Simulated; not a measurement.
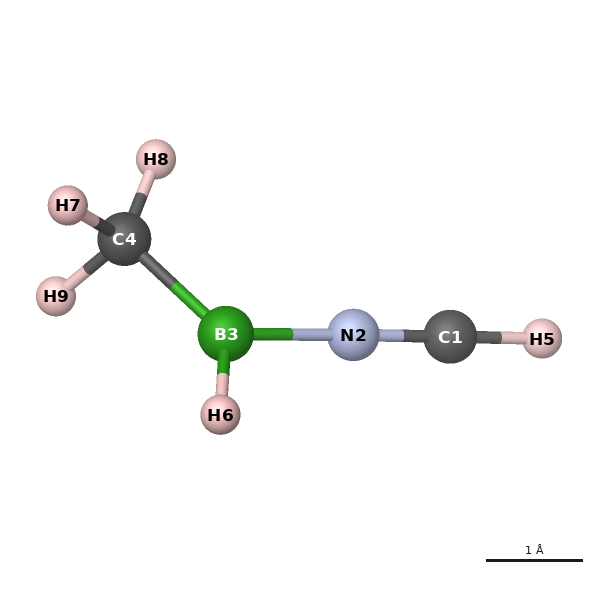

Orthographic view with a scale bar. Charge +1, singlet. The geometry was computed by an optimisation with PBE0-D4/def2-TZVP. No frequency run is at hand to confirm it as a minimum.

Write Cartesian coordinates in Å in the frame of the picture: x to the right, y up, z towards the viewer, origin at the mean of the atomic positions.

```xyz
9
C2H5BN
C    2.15  -0.43  -0.68
N    1.14  -0.41  -0.16
B   -0.19  -0.40   0.55
C   -1.25   0.59   0.11
H    3.11  -0.45  -1.17
H   -0.25  -1.25   1.39
H   -1.84   0.94   0.96
H   -0.92   1.42  -0.51
H   -1.96  -0.01  -0.49
```

Time and hardware: a run of the PBE0-D4/def2-TZVP calculation behind this took 56 s of wall time on 2 threads of Intel Xeon Platinum 8175M. Shared host; development build.
